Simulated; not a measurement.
# GdTa3O: from a guess to a relaxed structure, part 2 of 4

The task: take a trial cell of GdTa3O to zero force and stress.

DFT PBE, scalar-relativistic, plane waves, PAW.

## 3. Rough relaxation on the coarse mesh

File input.yaml:

```yaml
crystal:
  lattice:
    - [2.91196829, -2.94711849, 0.0]
    - [2.91196829, 2.94711849, 0.0]
    - [0.0, 0.0, 4.14881328]
  atoms:
    - { symbol: Gd, position: [0.0, 0.0, 0.5], spin: 7.0 }
    - { symbol: Ta, position: [0.0, 0.0, 0.0] }
    - { symbol: Ta, position: [0.0, 0.5, 0.5] }
    - { symbol: Ta, position: [0.5, 0.0, 0.5] }
    - { symbol: O, position: [0.5, 0.5, 0.0] }
basis:
  ecutwfc: 420
kpoints:
  mp_grid: { grid: [4, 4, 4] }
hamiltonian:
  xc: pbe
scf:
  occupations: { method: gaussian, width: 0.1 }
  lower_state_search: "off"
output:
  forces: true
  stress: true
  eigenvalues: true
  populations: true
magnetization:
  spin_polarized: true
relax:
  adjacent_minimum: "off"
  f_tol: 0.04
  max_steps: 70
  cell: { stress_tol: 0.4 }
```

On the command line:

```bash
dft run input.yaml --threads 1 --pin off --max-ram 2560MiB --backend cpu --events-out ev --progress --plain --runs-dir out
```

The log of the run:

```text
Warning: RAYON_NUM_THREADS=1 ignored (pool sized by the plan → 1); use --threads N
Gd: projections on atomic orbitals take those of the free atom [Kr 4d10] 4f7 5s2 5p6 5d1 6s2, of charge +0.00 (hamiltonian.pseudopotentials.projection_atoms); the dataset's partial waves leave at most 2.5e-4 of an orbital's norm unspanned inside its sphere
Engine: dft, x86_64-unknown-linux-gnu
Pseudopotentials: kind: paw
Pseudopotential: Gd, paw, valence charge 18, recommended cutoff 420 eV (normal), Gd.paw
Pseudopotential: Ta, paw, valence charge 13, recommended cutoff 420 eV (normal), Ta.paw
Pseudopotential: O, paw, valence charge 6, recommended cutoff 420 eV (normal), O.paw
Functional definition: PBE
  parameter kappa = 0.804
  parameter beta = 0.06672455060314922
  exchange = pbe_x(kappa = kappa, mu = beta*pi^2/3)
  correlation = pbe_c(beta = beta)
Crystal: 5 atoms, lattice volume = 71.210 Å³
Basis set: ecut = 420 eV, 1361 PW (Γ), exchange–correlation on 60×60×60 points (8 copies of the dense FFT grid, shifted against one another)
Bands: 42, of which v1, the nominal top of the filled ones, is band 32 counted from 1 (31 counted from 0)
Symmetry: 8 space group operations
Space group: Cmmm (ITA 65), of the structure as read, at distance tolerance 4.1e-5 Å
Magnetic group: BNS 65.481 (UNI 579), of the structure as read, at distance tolerance 4.1e-5 Å
k-points: 21 of 64
Non-local potential: Gd, projectors of the file, l = 0: 3, l = 1: 2, l = 2: 2, l = 3: 3
Non-local potential: Ta, projectors of the file, l = 0: 3, l = 1: 2, l = 2: 2, l = 3: 1
Non-local potential: O, projectors of the file, l = 0: 2, l = 1: 2, l = 2: 1
PAW form: soft (Blöchl's): semilocal exchange-correlation on the pseudo side does not see the compensation charge
PAW one-centre angular grid: Gd, 590 points (default); XC on 64 Gauss nodes
PAW one-centre angular grid: Ta, 590 points (default); XC on 64 Gauss nodes
PAW one-centre angular grid: O, 110 points (default); XC on 64 Gauss nodes
Initial density: superposition of atomic densities (chi_scale 0.1, normalization cell, long waves kept (reshape's long-wave potential 0.01 eV rms))
Starting moments: Σ|m| = 7 μB on 1 of 5 sites
Initial wavefunctions: pseudopotential atomic-orbital guess
Functional: x = pbe(κ = 0.804, μ = 0.2195149727645171), c = pbe(β = 0.06672455060314922)
SCF iter   1: F=—  HF=-39743.254683 eV  |F-HF|=—  |Δ(HF+E_count)|=         —  Δρ=5.55e-1 (↑2.43e-1 ↓5.55e-1)  dr2=7.33e2  dr2_m=2.30e1  M=0.953 μB ∫|m|=0.978 μB  β_m=0.02  ethr=3.10e-3  ⟨swp⟩=6.3  Hψ=7846  notcnv=0
Mixer restart at iter 1: flushing history
preconditioner: auto → Kerker (q_TF=auto, 2.673 Å⁻¹)  [metal: Δε(μ)=0.007 eV  Ē_g=10.521 eV  σ=0.100 eV  W_gap=0.04  n_scr=26 (ndim 8)  ℏωp=25.6 eV  f_vac=0.000  D(μ)=4.50/eV (n_scr^D=36)]
spin=Collinear: Kerker preconditioning applied to the charge; magnetization (m = ρ↑ − ρ↓) channel mixes plain (no charge-response kernel on spin).
SCF iter   2: F=—  HF=-39729.549352 eV  |F-HF|=—  |Δ(HF+E_count)|=    1.37e1  Δρ=5.07e-1 (↑2.27e-1 ↓5.07e-1)  dr2=6.39e2  dr2_m=1.94e1  M=0.951 μB ∫|m|=0.990 μB  β_m=0.03  ethr=3.10e-3  ⟨swp⟩=2.5  Hψ=3033  notcnv=0  defer=108
Mixer restart at iter 2: flushing history
SCF iter   3: F=—  HF=-39717.945018 eV  |F-HF|=—  |Δ(HF+E_count)|=    1.16e1  Δρ=4.45e-1 (↑2.10e-1 ↓4.45e-1)  dr2=5.31e2  dr2_m=1.49e1  M=1.223 μB ∫|m|=1.282 μB  β_m=0.03  ethr=3.10e-3  ⟨swp⟩=2.8  Hψ=3052  notcnv=0  defer=98
Mixer restart at iter 3: flushing history
SCF iter   4: F=—  HF=-39708.402787 eV  |F-HF|=—  |Δ(HF+E_count)|=    9.54e0  Δρ=3.76e-1 (↑1.90e-1 ↓3.76e-1)  dr2=4.23e2  dr2_m=1.08e1  M=1.471 μB ∫|m|=1.736 μB  β_m=0.03  ethr=3.10e-3  ⟨swp⟩=3.0  Hψ=3069  notcnv=0  defer=106
Mixer restart at iter 4: flushing history
SCF iter   5: F=—  HF=-39700.796706 eV  |F-HF|=—  |Δ(HF+E_count)|=    7.61e0  Δρ=2.91e-1 (↑1.68e-1 ↓2.91e-1)  dr2=3.05e2  dr2_m=5.95e0  M=2.280 μB ∫|m|=2.614 μB  β_m=0.04  ethr=3.10e-3  ⟨swp⟩=3.4  Hψ=3017  notcnv=0  defer=107
Mixer restart at iter 5: flushing history
SCF iter   6: F=—  HF=-39694.554686 eV  |F-HF|=—  |Δ(HF+E_count)|=    6.24e0  Δρ=2.32e-1 (↑1.47e-1 ↓2.32e-1)  dr2=2.20e2  dr2_m=4.08e0  M=2.327 μB ∫|m|=2.936 μB  β_m=0.06  ethr=3.10e-3  ⟨swp⟩=3.4  Hψ=2848  notcnv=0  defer=141
Mixer restart at iter 6: flushing history
SCF iter   7: F=—  HF=-39689.012259 eV  |F-HF|=—  |Δ(HF+E_count)|=    5.54e0  Δρ=1.75e-1 (↑1.22e-1 ↓1.75e-1)  dr2=1.36e2  dr2_m=2.40e0  M=2.571 μB ∫|m|=3.399 μB  β_m=0.09  ethr=3.10e-3  ⟨swp⟩=4.4  Hψ=3046  notcnv=0  defer=145
Mixer restart at iter 7: flushing history
SCF iter   8: F=—  HF=-39683.292624 eV  |F-HF|=—  |Δ(HF+E_count)|=    5.72e0  Δρ=1.31e-1 (↑8.64e-2 ↓1.31e-1)  dr2=7.00e1  dr2_m=1.55e0  M=2.790 μB ∫|m|=3.711 μB  β_m=0.17  ethr=3.10e-3  ⟨swp⟩=4.7  Hψ=3693  notcnv=0  defer=148
Mixer restart at iter 8: flushing history
SCF iter   9: F=—  HF=-39678.291759 eV  |F-HF|=—  |Δ(HF+E_count)|=    5.00e0  Δρ=9.49e-2 (↑5.55e-2 ↓9.49e-2)  dr2=3.29e1  dr2_m=1.45e0  M=2.128 μB ∫|m|=3.279 μB  β_m=0.30  ethr=3.10e-3  ⟨swp⟩=4.6  Hψ=3602  notcnv=0  defer=159
SCF iter  10: F=—  HF=-39675.197129 eV  |F-HF|=—  |Δ(HF+E_count)|=    3.09e0  Δρ=1.25e-1 (↑1.13e-1 ↓1.25e-1)  dr2=2.89e1  dr2_m=3.74e-1  M=2.647 μB ∫|m|=3.798 μB  β_m=1.00  ethr=3.10e-3  ⟨swp⟩=4.2  Hψ=3739  notcnv=0  defer=141
SCF iter  11: F=—  HF=-39679.051509 eV  |F-HF|=—  |Δ(HF+E_count)|=    3.85e0  Δρ=3.05e-1 (↑1.15e-1 ↓3.05e-1)  dr2=1.65e2  dr2_m=6.34e0  M=0.475 μB ∫|m|=1.496 μB  β_m=0.30  ethr=3.10e-3  ⟨swp⟩=4.3  Hψ=4752  notcnv=0  defer=136
SCF iter  12: F=—  HF=-39672.800526 eV  |F-HF|=—  |Δ(HF+E_count)|=    6.25e0  Δρ=1.48e-1 (↑7.76e-2 ↓1.48e-1)  dr2=3.65e1  dr2_m=8.50e-1  M=2.198 μB ∫|m|=3.558 μB  β_m=1.00  ethr=3.10e-3  ⟨swp⟩=4.6  Hψ=3913  notcnv=0  defer=152
SCF iter  13: F=—  HF=-39671.472547 eV  |F-HF|=—  |Δ(HF+E_count)|=    1.33e0  Δρ=3.43e-2 (↑3.43e-2 ↓7.09e-3)  dr2=5.06e-1  dr2_m=2.14e-1  M=2.371 μB ∫|m|=3.813 μB  β_m=1.00  ethr=3.10e-3  ⟨swp⟩=4.1  Hψ=3837  notcnv=0  defer=104
SCF iter  14: F=—  HF=-39671.329735 eV  |F-HF|=—  |Δ(HF+E_count)|=   1.43e-1  Δρ=2.76e-2 (↑1.22e-2 ↓2.76e-2)  dr2=4.19e-1  dr2_m=2.32e-1  M=2.601 μB ∫|m|=4.093 μB  β_m=1.00  ethr=8.04e-4  ⟨swp⟩=3.0  Hψ=3589  notcnv=0  defer=103
SCF iter  15: F=—  HF=-39671.294241 eV  |F-HF|=—  |Δ(HF+E_count)|=   3.55e-2  Δρ=9.41e-3 (↑9.41e-3 ↓8.99e-3)  dr2=2.74e-1  dr2_m=1.75e-3  M=2.491 μB ∫|m|=4.153 μB  β_m=0.30  ethr=6.64e-4  ⟨swp⟩=2.8  Hψ=2479  notcnv=0  defer=101
Mixer restart at iter 15: flushing history
spin-set hold released at iteration 15 (site moments' squared step at or under half its running peak, from the soft ceiling on): the magnetisation degrees of freedom join the quasi-Newton model from the next iteration; the mixer history was flushed
SCF iter  16: F=—  HF=-39671.522642 eV  |F-HF|=—  |Δ(HF+E_count)|=   2.28e-1  Δρ=4.21e-2 (↑1.49e-2 ↓4.21e-2)  dr2=2.45e0  dr2_m=1.32e-1  M=2.913 μB ∫|m|=4.368 μB  β_m=0.35  ethr=4.35e-4  ⟨swp⟩=2.9  Hψ=2941  notcnv=0  defer=93  recentre
SCF iter  17: F=—  HF=-39671.539933 eV  |F-HF|=—  |Δ(HF+E_count)|=   1.73e-2  Δρ=3.05e-2 (↑2.84e-2 ↓3.05e-2)  dr2=2.67e0  dr2_m=3.37e-3  M=2.480 μB ∫|m|=4.148 μB  β_m=0.08  ethr=4.35e-4  ⟨swp⟩=3.3  Hψ=3174  notcnv=0  defer=95
SCF iter  18: F=—  HF=-39671.521048 eV  |F-HF|=—  |Δ(HF+E_count)|=   1.89e-2  Δρ=1.78e-2 (↑1.05e-2 ↓1.78e-2)  dr2=5.34e-2  dr2_m=1.30e-1  M=2.888 μB ∫|m|=4.463 μB  β_m=0.41  ethr=4.35e-4  ⟨swp⟩=2.8  Hψ=2666  notcnv=0  defer=100
SCF iter  19: F=—  HF=-39671.609753 eV  |F-HF|=—  |Δ(HF+E_count)|=   8.87e-2  Δρ=3.47e-2 (↑9.94e-3 ↓3.47e-2)  dr2=6.21e-1  dr2_m=3.12e-1  M=3.185 μB ∫|m|=4.706 μB  β_m=0.71  ethr=8.47e-5  ⟨swp⟩=2.3  Hψ=3164  notcnv=0  defer=100
SCF iter  20: F=—  HF=-39671.650874 eV  |F-HF|=—  |Δ(HF+E_count)|=   4.11e-2  Δρ=3.68e-2 (↑4.87e-3 ↓3.68e-2)  dr2=1.08e0  dr2_m=2.16e-1  M=3.248 μB ∫|m|=4.730 μB  β_m=0.57  ethr=8.47e-5  ⟨swp⟩=2.1  Hψ=2881  notcnv=0  defer=100
SCF iter  21: F=—  HF=-39671.608756 eV  |F-HF|=—  |Δ(HF+E_count)|=   4.21e-2  Δρ=2.86e-2 (↑4.72e-3 ↓2.86e-2)  dr2=4.92e-1  dr2_m=1.74e-1  M=3.191 μB ∫|m|=4.700 μB  β_m=0.19  ethr=8.47e-5  ⟨swp⟩=2.0  Hψ=2737  notcnv=0  defer=100
SCF iter  22: F=—  HF=-39671.612553 eV  |F-HF|=—  |Δ(HF+E_count)|=   3.80e-3  Δρ=2.43e-2 (↑1.83e-3 ↓2.43e-2)  dr2=4.14e-1  dr2_m=1.04e-1  M=3.231 μB ∫|m|=4.754 μB  β_m=0.82  ethr=8.47e-5  ⟨swp⟩=1.4  Hψ=1891  notcnv=0  defer=95
SCF iter  23: F=—  HF=-39671.611320 eV  |F-HF|=—  |Δ(HF+E_count)|=   1.23e-3  Δρ=4.74e-3 (↑4.74e-3 ↓1.24e-3)  dr2=1.41e-2  dr2_m=4.68e-3  M=3.127 μB ∫|m|=4.848 μB  β_m=0.91  ethr=8.47e-5  ⟨swp⟩=2.1  Hψ=2513  notcnv=0  defer=95
SCF iter  24: F=—  HF=-39671.618795 eV  |F-HF|=—  |Δ(HF+E_count)|=   7.48e-3  Δρ=7.92e-3 (↑3.88e-3 ↓7.92e-3)  dr2=1.06e-1  dr2_m=3.44e-3  M=3.087 μB ∫|m|=4.920 μB  β_m=0.78  ethr=2.24e-5  ⟨swp⟩=1.8  Hψ=2182  notcnv=0  defer=95  recentre
SCF iter  25: F=—  HF=-39671.614389 eV  |F-HF|=—  |Δ(HF+E_count)|=   4.41e-3  Δρ=1.82e-3 (↑7.70e-4 ↓1.82e-3)  dr2=4.89e-3  dr2_m=2.33e-4  M=3.135 μB ∫|m|=4.949 μB  β_m=0.62  ethr=2.24e-5  ⟨swp⟩=2.0  Hψ=2168  notcnv=0  defer=95
SCF iter  26: F=—  HF=-39671.614424 eV  |F-HF|=—  |Δ(HF+E_count)|=   3.51e-5  Δρ=1.75e-3 (↑9.32e-4 ↓1.75e-3)  dr2=5.31e-3  dr2_m=1.25e-4  M=3.166 μB ∫|m|=4.955 μB  β_m=0.55  ethr=7.76e-6  ⟨swp⟩=2.0  Hψ=1913  notcnv=0  defer=95
SCF iter  27: F=—  HF=-39671.614262 eV  |F-HF|=—  |Δ(HF+E_count)|=   1.61e-4  Δρ=9.19e-4 (↑4.74e-4 ↓9.19e-4)  dr2=1.44e-3  dr2_m=3.78e-5  M=3.160 μB ∫|m|=4.952 μB  β_m=0.78  ethr=7.76e-6  ⟨swp⟩=1.0  Hψ=1718  notcnv=0  defer=89
SCF iter  28: F=—  HF=-39671.614202 eV  |F-HF|=—  |Δ(HF+E_count)|=   6.06e-5  Δρ=9.81e-5 (↑4.88e-5 ↓9.81e-5)  dr2=1.17e-5  dr2_m=1.04e-6  M=3.152 μB ∫|m|=4.950 μB  β_m=0.86  ethr=2.28e-6  ⟨swp⟩=1.4  Hψ=1692  notcnv=0  defer=89
SCF iter  29: F=—  HF=-39671.615855 eV  |F-HF|=—  |Δ(HF+E_count)|=   1.65e-3  Δρ=8.72e-5 (↑5.86e-5 ↓8.72e-5)  dr2=1.71e-5  dr2_m=4.47e-7  M=3.150 μB ∫|m|=4.950 μB  β_m=0.86  ethr=1.86e-8  ⟨swp⟩=2.2  Hψ=2955  notcnv=0  defer=92
SCF iter  30: F=—  HF=-39671.615855 eV  |F-HF|=—  |Δ(HF+E_count)|=   1.68e-8  Δρ=8.58e-5 (↑4.49e-5 ↓8.58e-5)  dr2=1.30e-5  dr2_m=3.14e-7  M=3.150 μB ∫|m|=4.951 μB  β_m=0.60  ethr=1.86e-8  ⟨swp⟩=1.5  Hψ=1750  notcnv=0  defer=92
SCF iter  31: F=—  HF=-39671.615854 eV  |F-HF|=—  |Δ(HF+E_count)|=   6.87e-7  Δρ=4.62e-6 (↑4.41e-6 ↓4.62e-6)  dr2=3.25e-8  dr2_m=1.68e-9  M=3.151 μB ∫|m|=4.951 μB  β_m=0.63  ethr=1.86e-8  ⟨swp⟩=1.5  Hψ=1722  notcnv=0  defer=92
SCF iter  32: F=-39671.615854 eV  HF=-39671.615854 eV  |F-HF|=1.56e-9  |Δ(HF+E_count)|=   1.11e-8  Δρ=2.26e-6 (↑1.58e-6 ↓2.26e-6)  dr2=4.16e-9  dr2_m=7.00e-10  M=3.151 μB ∫|m|=4.951 μB  ethr=5.15e-11  ⟨swp⟩=11.3  Hψ=9267  notcnv=0
SCF 1 converged in 32 iterations: F = -39671.615854 eV  dr2 = 4.16e-9
relax step   1: F+E_penalty+E_count = -39671.61585423 eV  Δ(F+E_penalty+E_count) = +0.000e0 eV  max|allowed force component| = 3.652e-29 eV/Å  Δτ_max = 0.0000 Å  P = +96.280 GPa  Ω = 71.210 Å³  (32 SCF iters, dr2 threshold 1.00e-7 eV, accepted)
[... from here on, the SCF cycles and remarks between the steps are left out, and one step in 5 is shown ...]
relax step   2: F+E_penalty+E_count = -39676.23868839 eV  Δ(F+E_penalty+E_count) = -4.623e0 eV  max|allowed force component| = 1.704e-29 eV/Å  Δτ_max = 0.0000 Å  P = +48.762 GPa  Ω = 82.040 Å³  energy of the carried Pulay correction = -2.115e-2 eV  (20 SCF iters, dr2 threshold 5.00e-7 eV, accepted)
relax step   5: F+E_penalty+E_count = -39679.67247993 eV  Δ(F+E_penalty+E_count) = -5.777e-2 eV  max|allowed force component| = 2.256e-29 eV/Å  Δτ_max = 0.0000 Å  P = +0.603 GPa  Ω = 108.968 Å³  energy of the carried Pulay correction = -6.287e-2 eV  (16 SCF iters, dr2 threshold 5.00e-7 eV, accepted)
relax step  10: F+E_penalty+E_count = -39680.06485700 eV  Δ(F+E_penalty+E_count) = -1.610e-1 eV  max|allowed force component| = 7.573e-30 eV/Å  Δτ_max = 0.0000 Å  P = -3.087 GPa  Ω = 105.960 Å³  energy of the carried Pulay correction = -5.895e-2 eV  (14 SCF iters, dr2 threshold 5.00e-7 eV, accepted)
relax step  15: F+E_penalty+E_count = -39680.26691334 eV  Δ(F+E_penalty+E_count) = -1.801e-2 eV  max|allowed force component| = 6.626e-30 eV/Å  Δτ_max = 0.0000 Å  P = +0.142 GPa  Ω = 100.106 Å³  energy of the carried Pulay correction = -5.073e-2 eV  (11 SCF iters, dr2 threshold 5.00e-7 eV, accepted)
relax step  20: F+E_penalty+E_count = -39684.44712827 eV  Δ(F+E_penalty+E_count) = -5.118e-1 eV  max|allowed force component| = 5.680e-30 eV/Å  Δτ_max = 0.0000 Å  P = +7.461 GPa  Ω = 112.430 Å³  energy of the carried Pulay correction = -2.169e-2 eV  (12 SCF iters, dr2 threshold 5.00e-7 eV, accepted)
relax step  25: F+E_penalty+E_count = -39685.38905177 eV  Δ(F+E_penalty+E_count) = -3.028e-1 eV  max|allowed force component| = 3.303e-28 eV/Å  Δτ_max = 0.0000 Å  P = +2.259 GPa  Ω = 126.548 Å³  stress off target by 5.06e0 GPa  SCF on the basis re-selected at this cell (its energy is not comparable with the rows above)  (10 SCF iters)
relax step  29: F+E_penalty+E_count = -39685.53861240 eV  Δ(F+E_penalty+E_count) = -1.673e-2 eV  max|allowed force component| = 0.000e0 eV/Å  Δτ_max = 0.0000 Å  P = +0.026 GPa  Ω = 137.180 Å³  stress off target by 8.81e-2 GPa  SCF on the basis re-selected at this cell (its energy is not comparable with the rows above)  (9 SCF iters)
[... 1 line left out ...]
SCF converged after 9 iterations
Magnetization: 7.1149 μB (35.0574 up, 27.9426 down)
Absolute magnetization: 7.3578 μB (∫|ρ↑−ρ↓|, with the PAW one-centre terms)
Spin contamination: 0.1717 ħ² per cell (⟨S²⟩ above its minimum at these occupations)
Per-site moments (μB) at R_I (Å): [(6.912598076478634, 1.1246159125053967), (-0.050739903044894834, 0.93083999156645), (-0.005755129104482769, 0.93083999156645), (-0.005755129104483962, 0.93083999156645), (0.04509354785260667, 0.93083999156645)]
Free energy (F): -39685.538612 eV
Harris-Foulkes:  -39685.538612 eV  (|F-HF|=9.82e-10)
Internal energy: -39685.516409 eV  (E = F + TS)
E sigma→0 (E₀):  -39685.527510 eV
Entropy (-TS):   -0.022204 eV (-4.441 meV/atom)
Fermi energy:    9.405853 eV
--- Per-component energies (eV) ---
  E_band       = -759.123635
  E_kinetic    = 1670.732136
  E_local      = -6406.811759  (includes V_loc(G=0)·N_el)
  E_nonlocal   = 388.098874
  E_hartree    = 2507.786649
  E_xc         = -954.942198
  E_vxc        = -949.278234  (∫ρ·V_xc dr)
  E_paw        = -31797.270130  (= ΣΔE_a)
  E_vpaw       = -477.443302  (= ΣTr[D̂ρ^β])
  E_aug_tail   = 0.002745  (compensation charges beyond the density's cutoff)
  E_ewald      = -5093.112725
  E_smearing   = -0.022204  (= −TS)
  E_closure    = 0.000000  (closes the sum)
  Σ components = -39685.538612   (vs F -39685.538612, Δ=0.00e0)
--- Forces (eV/Å), atoms counted from 1 ---
  atom   1  Gd     0.00000000     0.00000000     0.00000000
  atom   2  Ta     0.00000000     0.00000000     0.00000000
  atom   3  Ta     0.00000000     0.00000000     0.00000000
  atom   4  Ta     0.00000000     0.00000000     0.00000000
  atom   5  O      0.00000000     0.00000000     0.00000000
  max |Σ_I F_I| component: 0.00e0 eV/Å
--- Stress (GPa, compression-positive) ---
       -0.048680       0.000000       0.000000
        0.000000       0.088069       0.000000
        0.000000       0.000000       0.039490
  P = ⅓ Tr σ = 0.0263 GPa (0.263 kbar)
--- Band table (eV; the first three rows and the last of 42) ---
[... 4 lines left out ...]
--- Relaxed structure (26 steps of the walk, 25 accepted, 3 SCFs on fresh bases) ---
  F+E_penalty+E_count = -39685.53861240 eV   max|allowed force component| = 0.000e0 eV/Å   (the final SCF, on the basis selected at the relaxed cell)
  cell:  # Å, volume = 137.1802 Å³
    - [2.2565817977368487, -5.574424819812101, 0.0]
    - [2.2565817977368487, 5.574424819812101, 0.0]
    - [0.0, 0.0, 5.452683212147378]
  atoms:
    - { symbol: Gd, position: [5.851351154739199e-35, 1.4796076724222594e-34, 0.5] }
    - { symbol: Ta, position: [-1.7423044560266958e-34, -8.478318990783563e-35, 0.0] }
    - { symbol: Ta, position: [0.0, 0.5, 0.5] }
    - { symbol: Ta, position: [0.5, 0.0, 0.5] }
    - { symbol: O, position: [0.5, 0.5, 0.0] }
--- Löwdin populations: 5 sites ---
  site symbol       q [e]    m [muB]
     0     Gd     18.2375     7.1814
     1     Ta     12.2155    -0.1088
     2     Ta     12.8311    -0.0039
     3     Ta     12.8311    -0.0039
     4      O      6.6543     0.0510
  spilling = 0.003658 (of n_electrons = 63.000000)
```

It took 6.6 min on 1 thread of Intel Xeon Platinum 8259CL at 2.50GHz (Skylake/Cascade Lake), shared host; peak memory 0.64 GiB.

Relaxation path:

| step | energy from step 1 (eV/cell) | largest force component (eV/Å) | pressure (GPa) | volume (Å³) |
| --- | --- | --- | --- | --- |
| 1 | 0.0000 | 0.0000 | 96.28 | 71.21 |
| 2 | -4.6228 | 0.0000 | 48.76 | 82.04 |
| 3 | -7.1058 | 0.0000 | 21.84 | 93.65 |
| 4 | -7.9989 | 0.0000 | 4.58 | 105.35 |
| 5 | -8.0566 | 0.0000 | 0.60 | 108.97 |
| 6 | -8.0669 | 0.0000 | -0.36 | 109.77 |
| 7 | -8.1150 | 0.0000 | -1.74 | 110.32 |
| 8 | -8.1854 | 0.0000 | -2.61 | 109.72 |
| 9 | -8.2880 | 0.0000 | -3.00 | 108.26 |
| 10 | -8.4490 | 0.0000 | -3.09 | 105.96 |
| 11 | -8.5797 | 0.0000 | -3.08 | 103.28 |
| 12 | -8.6350 | 0.0000 | 2.89 | 98.21 |
| 13 | -8.5121 | 0.0000 | -5.17 | 101.11 |
| 14 | -8.6331 | 0.0000 | -2.18 | 101.80 |
| 15 | -8.6511 | 0.0000 | 0.14 | 100.11 |
| 16 | -10.4430 | 0.0000 | 15.16 | 100.11 |
| 17 | -11.0080 | 0.0000 | 14.53 | 101.42 |
| 18 | -11.7045 | 0.0000 | 10.99 | 105.37 |
| 19 | -12.3195 | 0.0000 | 9.36 | 108.50 |
| 20 | -12.8313 | 0.0000 | 7.46 | 112.43 |
| 21 | -13.1748 | 0.0000 | 4.87 | 116.85 |
| 22 | -13.3785 | 0.0000 | 2.65 | 120.95 |
| 23 | -13.4651 | 0.0000 | 1.14 | 124.73 |
| 24 | -13.4704 | 0.0000 | -0.04 | 126.55 |
| 25 | -13.7732 | 0.0000 | 2.26 | 126.55 |
| 26 | -13.8644 | 0.0000 | 1.19 | 130.88 |
| 27 | -13.9049 | 0.0000 | 0.54 | 135.06 |
| 28 | -13.9060 | 0.0000 | -0.03 | 137.18 |
| 29 | -13.9228 | 0.0000 | 0.03 | 137.18 |

Step 1 is the start. Steps 16, 25, 29 each repeat the geometry before them on a plane-wave basis chosen anew, so the energy can jump there without any move. Step 13 was tried and not accepted.

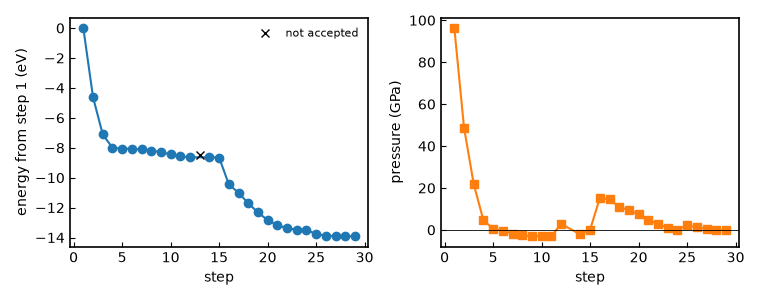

Energy and pressure along the relaxation.

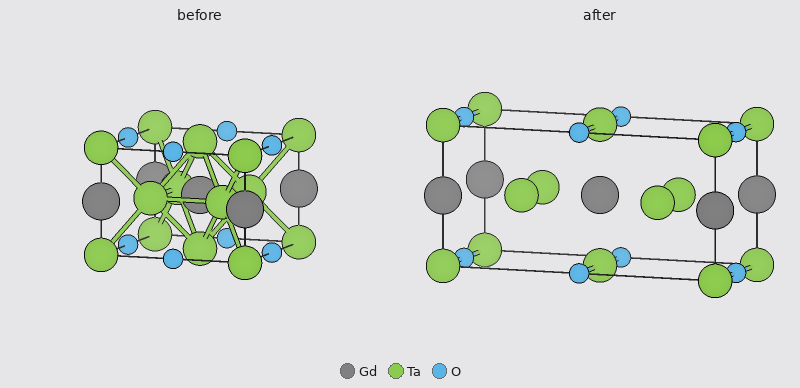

Before and after, at one scale.

Lengths and angles in the start's conventional setting:

|  | before | after | change |
| --- | --- | --- | --- |
| a (Å) | 5.824 | 4.513 | -22.5 % |
| b (Å) | 5.894 | 11.149 | +89.1 % |
| c (Å) | 4.149 | 5.453 | +31.4 % |
| volume (Å³/atom) | 14.24 | 27.44 | +92.6 % |
| shortest distance (Å) | 2.072 | 2.257 | +8.9 % |
| space group (0.01 Å) | Cmmm | Cmmm | same |

Forces and stress were held to the start's 8 operations: a distortion of lower symmetry was not tested.

Per atom:

| atom | moment in the atom's sphere (μB) | Löwdin electrons |
| --- | --- | --- |
| Gd1 | 6.91 | 18.24 |
| Ta2 | -0.05 | 12.22 |
| Ta3 | -0.01 | 12.83 |
| Ta4 | -0.01 | 12.83 |
| O5 | 0.05 | 6.65 |

The Löwdin counts miss 0.23 of the 63 electrons, which the atomic orbitals do not span, so they are no charges.

(Continued in part 3 of 4.)
